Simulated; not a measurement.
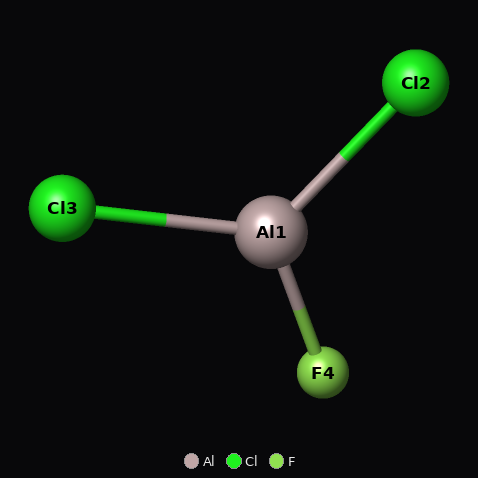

Harmonic vibrations computed with RKS PBE0-D4/def2-TZVP at a stationary point of the same level.

Question: Minimum or transition state?

Answer: A minimum: no imaginary frequency, and the lowest mode lies at 149 cm⁻¹.

Question: List the wavenumbers.

Answer: 6 modes: 149, 203, 233, 439, 638, 892 cm⁻¹.

Cost: the PBE0-D4/def2-TZVP vibrational analysis behind this (4 atoms in its input) took 23 s on 4 threads of Arm Neoverse V1. The host was shared, and the program was a development build.
